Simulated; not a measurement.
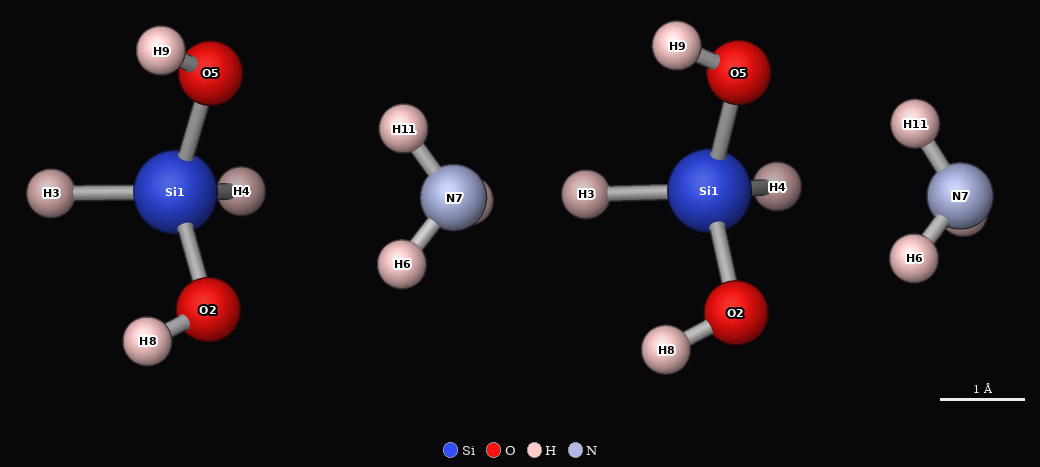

Two geometries of SiNH$_{7}$O$_{2}$, drawn at one scale. One is the start of a relaxation, the other its converged end. A ball-and-stick model, seen face on.

Method: RKS PBE-D4/6-31G*. Set-up: no spin polarisation; force threshold 0.03 eV/Å; at most 50 steps.

Question: Which geometry has the lower energy?

Answer: The left one is the relaxed one. The run was meant to prepare an end point of a later path (reaction) calculation, from a guessed geometry; whether the relaxed structure still is that end point isn't judged here. Over 8 accepted moves (9 points after the start) the energy falls by 0.084 eV. The largest force component goes from 1.1 to 0.029 eV/Å. The line search rejected the trial step at point 2 of the run, counted from 0. The atom that moves furthest after the best rigid fit is an H atom (0.36 Å). By element the largest moves are H 0.36 Å, N 0.20 Å, Si 0.19 Å, O 0.17 Å. Near-neighbour distances that change, for instance: O–Si 1.730 → 1.678 Å, H–N 1.022 → 1.028 Å, H–Si 1.513 → 1.508 Å. Among the angles between lasting bonds that change: Si–O–H 109.9° → 114.5°, O–Si–H 110.6° → 107.4°, O–Si–H 105.3° → 107.5°.

Limits of the set-up: the start holds two separate molecules, 2.2 Å apart at their closest, whose relative position is a soft coordinate.

Time and hardware: the PBE-D4/6-31G* relaxation behind this (11 atoms in its input) took 12 s on 2 threads of Intel Xeon Platinum 8488C (Sapphire Rapids), with a peak memory of 0.14 GiB. Launch command: `dft run input.yaml --threads 2 --pin off --max-ram 3072MiB --backend cpu --events-out ev --progress --plain --runs-dir out`. The host was shared, and the program was a development build.
